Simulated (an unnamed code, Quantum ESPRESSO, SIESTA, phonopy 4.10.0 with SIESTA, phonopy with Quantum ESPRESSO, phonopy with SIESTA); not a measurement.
Below: the phonon density of states against wavenumber of CsNa, space group Pm-3m.

Method: DFT LDA, numerical atomic orbitals (DZP), PseudoDojo norm-conserving pseudopotentials converted to PSML (phonopy 4.10.0 with SIESTA 5.4.2). Settings: grid guard on, DZP basis, cutoff 800 Ry, orbital energy shift 0.005 Ry, smearing width 0.1 eV, 4×4×4 k-mesh, own relaxed cell on, 2×2×2 supercell, displacement 0.03 Å, n displaced cells 2.

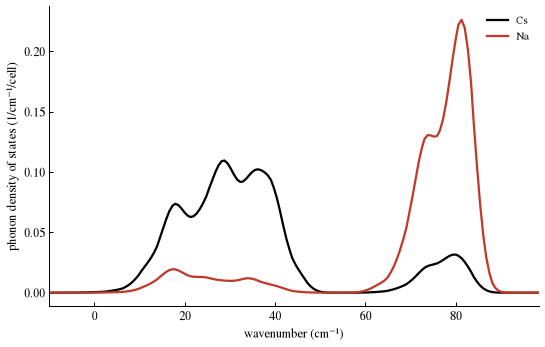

Phonon density of states, plotted against wavenumber.

Question: Read off the main features.

The top quarter of the spectrum is 88 % motion of Na, the lightest element. Distinct peaks of the phonon density of states (Cs) stand at 28.8 and 80.0 cm⁻¹; the one at 28.8 cm⁻¹ is strongest.

Run time: 2.2 min on 8 threads of Arm Neoverse V2, shared host (SIESTA, forces on displaced supercells, LDA, CsNa, 2 atoms in the unit cell, k-mesh 4×4×4, basis DZP, supercell 2×2×2).

[Hosts, paths, dates, database ids (printed as entryN), source tags and the programs' standing remarks are cut or masked in the printed files.]

[This study's Quantum ESPRESSO runs used version 7.5.]
